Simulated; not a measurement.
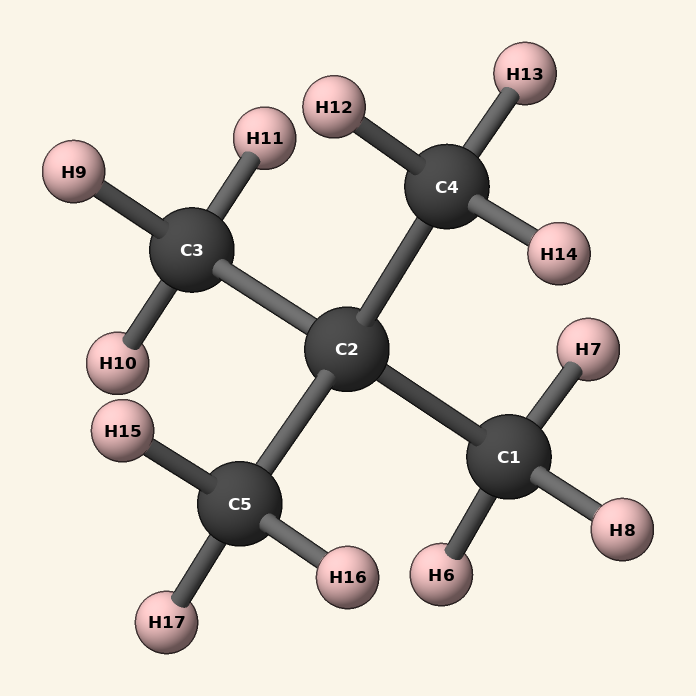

The questions are on Mulliken charges. Computed geometry: PBE0-D4/def2-TZVP optimisation. No frequency run is at hand to confirm it as a minimum. Level of theory: RKS PBE0-D4/def2-TZVP.

Give the Mulliken charges atom by atom.

```
atom  value (e)
  C1      −0.36
  C2       0.04
  C3      −0.36
  C4      −0.36
  C5      −0.36
  H6       0.12
  H7       0.12
  H8       0.12
  H9       0.12
 H10       0.12
 H11       0.12
 H12       0.12
 H13       0.12
 H14       0.12
 H15       0.12
 H16       0.12
 H17       0.12
```

Mulliken values depend strongly on the basis set and can even reverse the polarity of a bond.

Timing: the PBE0-D4/def2-TZVP relaxation behind this needed 7.5 s of wall time on one NVIDIA H100 GPU, with 2 threads of AMD EPYC 7R13. Shared host and GPU; development build.
